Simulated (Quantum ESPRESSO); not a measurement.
# Bands of ZrS₂ along high-symmetry lines

A single layer of ZrS₂ with a hexagonal cell, 2.9 Å from its lowest to its highest nuclei, a = 3.686 Å in the plane. The bands below were computed with PBE and spin–orbit coupling in Quantum ESPRESSO (a plane-wave cutoff of 789 eV). Dots are the computed points. Zero is the top of the valence band.

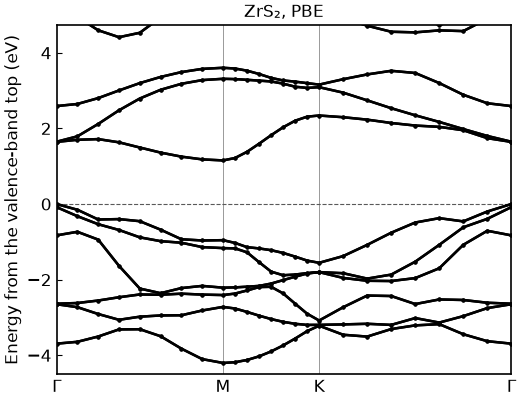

**Where on the path does the valence band peak?** At Γ.

**Where does the lowest empty state lie?** At M.

**Is the gap on this path direct, and how large is it?** Indirect, 1.15 eV; the smallest vertical gap is 1.64 eV.

Gaps from PBE tend to fall short of measured ones, often by a third or more.

Measured cost of this study's runs, whether or not they are used above (Quantum ESPRESSO's pw.x, PBE, spin-orbit, ZrS2, 3 atoms, cutoff 58 Ry), all on 8 MPI ranks of Arm Neoverse V1, shared host:

| run | k-mesh | wall time |
| --- | --- | --- |
| SCF | 9×9×1 | 36 s |
| bands at fixed density | – | 25 s |

Each time is that of one step. Some steps read the files of earlier runs, which need not all be listed here.

[This study's Quantum ESPRESSO runs used version 7.5.]
